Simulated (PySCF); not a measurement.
## What a change does: single-point calculation on BH2Cl

System: BH2Cl.
Method of run A: RKS PBE0-D4/def2-TZVPP, density fitting (PySCF 2.14.0).

The geometry comes from this level: PBE0-D4/def2-TZVP. Text and figures count atoms from 1; the logs count them from 0 in places.

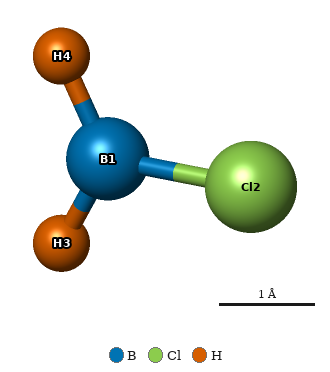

Figure 1. The structure (ball-and-stick view, seen at a tilt; atoms are numbered from 1 in the order of the input).

The input, run A:
```python
import json, numpy as np
from pyscf import gto, scf, dft, mp, cc
EV, BOHR = 27.211386245988, 0.529177210903
mol = gto.M(atom="""
B 0.684592 -0.246212 -0.624832
Cl 0.940566 1.352717 -1.243121
H -0.136961 -0.926737 -1.152394
H 1.340183 -0.600356 0.303165
""", basis="def2-tzvpp", charge=0, spin=0, max_memory=7225, verbose=0)
def mean_field(mol, dm=None):
    mf = dft.RKS(mol, xc="pbe0").density_fit()
    mf.conv_tol = 1e-9; mf.grids.level = 4
    mf.kernel(dm0=dm)
    if not mf.converged: mf = mf.newton().run(mf.mo_coeff, mf.mo_occ)
    assert mf.converged
    return mf
def d4(mol):
    from pyscf.dispersion.dftd4 import DFTD4Dispersion
    real = gto.M(atom=[(mol.atom_pure_symbol(i), mol.atom_coord(i)) for i in range(4)], unit='B', charge=mol.charge, spin=None, basis='def2-svp', verbose=0)
    r = DFTD4Dispersion(real, xc="pbe0", atm=True).get_dispersion(grad=True); return r["energy"], r["gradient"]
def energy_and_gradient(mol, dm=None):
    mf = mean_field(mol, dm); e, g = d4(mol)
    return mf, (mf.e_tot + e) * EV, (mf.nuc_grad_method().kernel()[:4] + g) * EV / BOHR
out = {}
mf = mean_field(mol); e = d4(mol)[0]
out.update(energy=(mf.e_tot + e) * EV, converged=True, dispersion=e * EV)
out['s2'] = mf.spin_square()[0]; out['nelec'] = mol.nelec
print(f"Total energy {out['energy']:.6f} eV, <S^2> {out['s2']:.4f}")
json.dump(out, open("out.json", "w"), default=float)
```

Launched with:
```bash
OMP_NUM_THREADS=4 python run.py
```

Hardware: 4 threads of INTEL XEON PLATINUM @ 2.10GHz, 23 GiB of memory available, shared host.

Output (run A):
```
Total energy -13227.360853 eV, <S^2> 0.0000
```

For run B the input was changed thus:
```diff
-    mf = dft.RKS(mol, xc="pbe0").density_fit()
+    mf = dft.RKS(mol, xc="pbe").density_fit()
-    r = DFTD4Dispersion(real, xc="pbe0", atm=True).get_dispersion(grad=True); return r["energy"], r["gradient"]
+    r = DFTD4Dispersion(real, xc="pbe", atm=True).get_dispersion(grad=True); return r["energy"], r["gradient"]
```

What does this change do to the results?

The total energies belong to different models, so their difference says nothing on which is more stable or more accurate. The functional changes from PBE0 to PBE.

Output (run B):
```
Total energy -13226.096940 eV, <S^2> 0.0000
```

The two runs side by side:

| quantity | run A | run B |
| --- | --- | --- |
| outcome | converged | converged |
| total energy (hartree) | −486.096546 | −486.050098 |
| basis functions | 101 | 101 |
| wall time (shared host) | 2.1 s | 2.5 s |

Hardware used for the timed runs behind this: 4 threads of Intel Xeon Platinum 8581C. The machines were shared with other jobs.
